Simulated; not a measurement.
# Where the states of amorphous 93SiO₂-7Al₂O₃ (mol %) lie

Amorphous 93SiO₂-7Al₂O₃ (mol %). The cell has 88 atoms. It was melted and quenched with a classical force field, then relaxed with the functional used here. Computed with PBE (a plane-wave cutoff of 420 eV and the Γ point alone). The curves show what each element contributes.

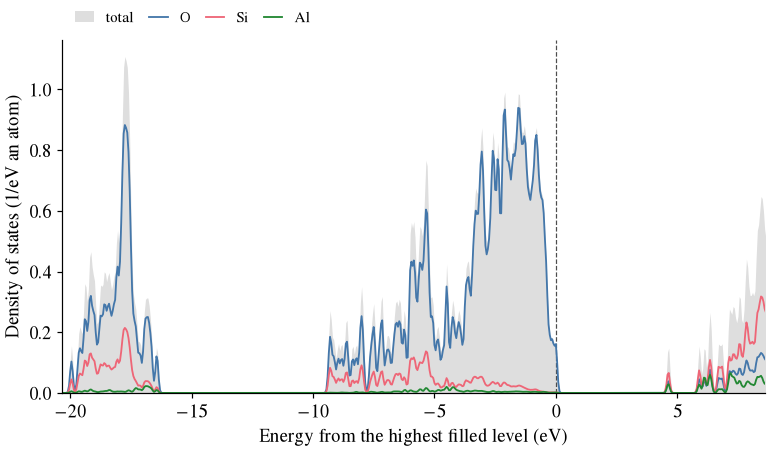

Filled and empty levels are 4.6 eV apart. Only the Γ point was run; other k-points may narrow this a little. The uppermost 1.5 eV of filled states are almost all O p. Above the gap the curves fall short of the total, since atomic orbitals describe the empty states only in part. The lone peak at 4.6 eV is a single level: the Γ point catches only the bottom of that band, and more k-points would fill the empty stretch above it. Gaps from PBE are as a rule too small. Another cell of the same composition would give somewhat different levels, above all at the edges of the gap, where single levels can stand apart from the rest.

Measured cost: 11 s on 4 threads of Intel Xeon at 2.60GHz (Ice Lake), shared host (SCF and DOS, PBE, Al2Si13O29, 88 atoms, k-mesh 1×1×1, cutoff 420 eV).
